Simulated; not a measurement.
| atom | x (Å) | y (Å) | z (Å) |
| --- | --- | --- | --- |
| N | 0.0451 | 1.1621 | 1.3866 |
| Si | -0.7800 | 0.3002 | 0.1743 |
| C | 0.5053 | -0.7748 | -0.7234 |
| O | -0.0076 | -1.7979 | -1.3886 |
| Se | 2.2364 | -0.3770 | -0.7434 |
| H | 0.9710 | 1.5149 | 1.2009 |
| H | -0.4421 | 1.6895 | 2.0907 |
| H | -1.8289 | -0.5533 | 0.7870 |
| H | -1.4121 | 1.0880 | -0.9239 |
| H | 0.7130 | -2.2517 | -1.8603 |

Geometry: PBE0-D4/def2-TZVP.

All numbers below come from an electronic-structure code, RKS PBE0-D4/def2-TZVPP.

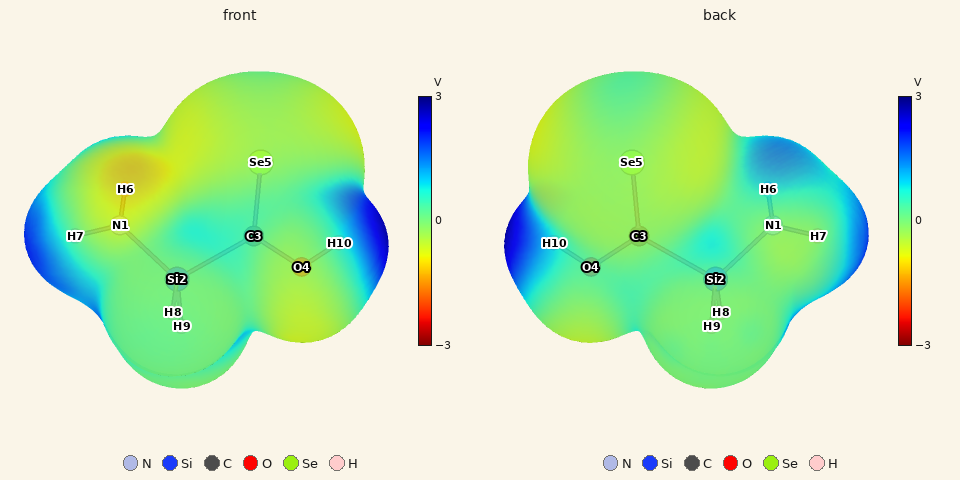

CH5NOSeSi (SMILES N[SiH2]C(O)=[Se]). The molecular electrostatic potential painted on the density surface at 0.002 e/bohr³, seen from the front and from behind; the colour scale runs from red (negative) to blue (positive).

> Which sites attract a positive test charge, and which a negative one?

A positive charge is drawn to the negative regions and a negative charge to the positive ones. The most negative region (about −1.1 V) lies over N1, the most positive (about +2.6 V) over H10. N1 is a likely acceptor of a hydrogen bond.

Timing: the PBE0-D4/def2-TZVPP single point behind this (10 atoms in its input) took 3.9 s (wall time) on 4 threads of Arm Neoverse V1. Launch command: `dft run in.yaml --threads 4 --pin off --events-out ev --progress --plain --max-ram 10444MiB`. The host was shared, so the time is rough. The program was a development build.
